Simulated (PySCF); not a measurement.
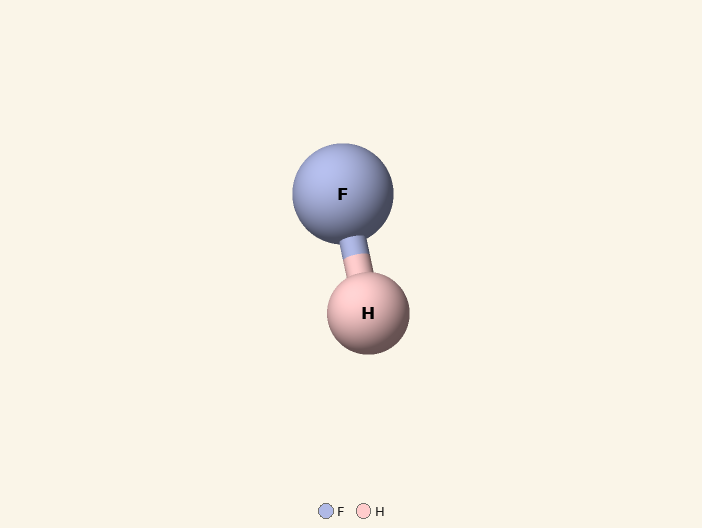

Source: calculation with PySCF.

A ball-and-stick model of a molecule. Every bond is drawn as one stick, whatever its order.

**What is the molecular formula?**

HF, 2 atoms: 1 hydrogen and 1 fluorine.

**Give the symmetry (Schoenflies symbol).**

C∞v.

**Count the bonded pairs by element.**

1 F–H. Sticks follow a distance rule.

Run time: the PBE0-D4/def2-TZVP relaxation behind this (2 atoms in its input) needed 6.7 s of wall time on 4 threads of Intel Xeon at 2.5 GHz. The host was shared with other jobs, which can slow a run.
